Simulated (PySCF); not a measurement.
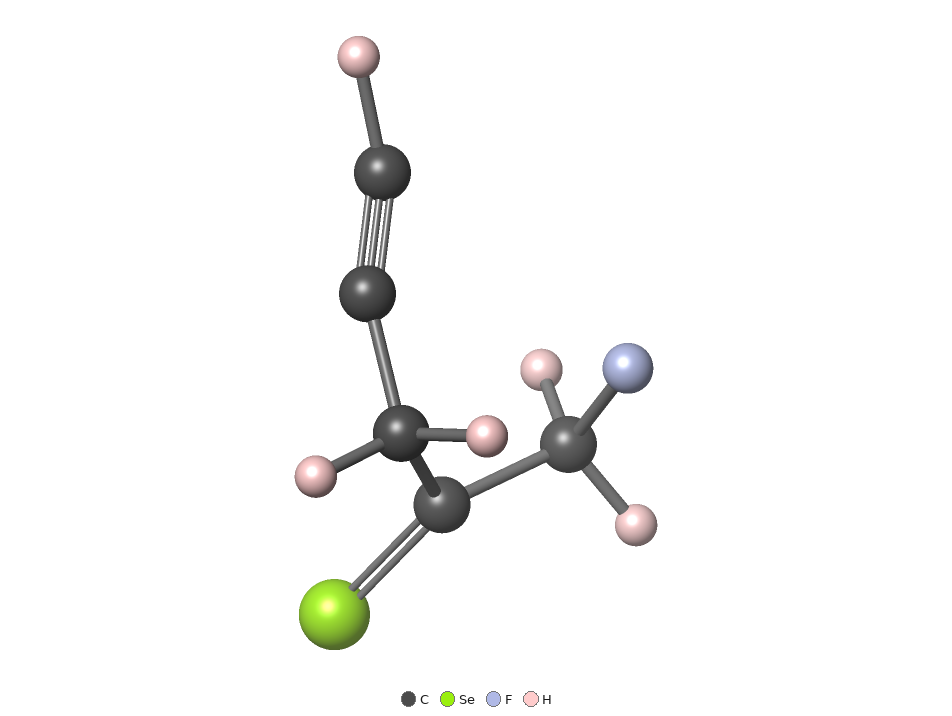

Multiple sticks mark multiple bonds (one Kekulé form).

Geometry: a distorted geometry made from a computed GFN2-xTB structure, not a minimum.

### What is the molecular formula?

C₅H₅FSe, 12 atoms: 5 carbon, 5 hydrogen, 1 fluorine and 1 selenium.

### Name some functional groups or characteristic bonds that it holds.

Among them: alkyne, C–F bond.

### Describe its rings.

It has no ring.

The PBE0/pcSseg-1 NMR shielding run behind this (12 atoms in its input) took 29 s of wall time on one thread (processor not recorded).
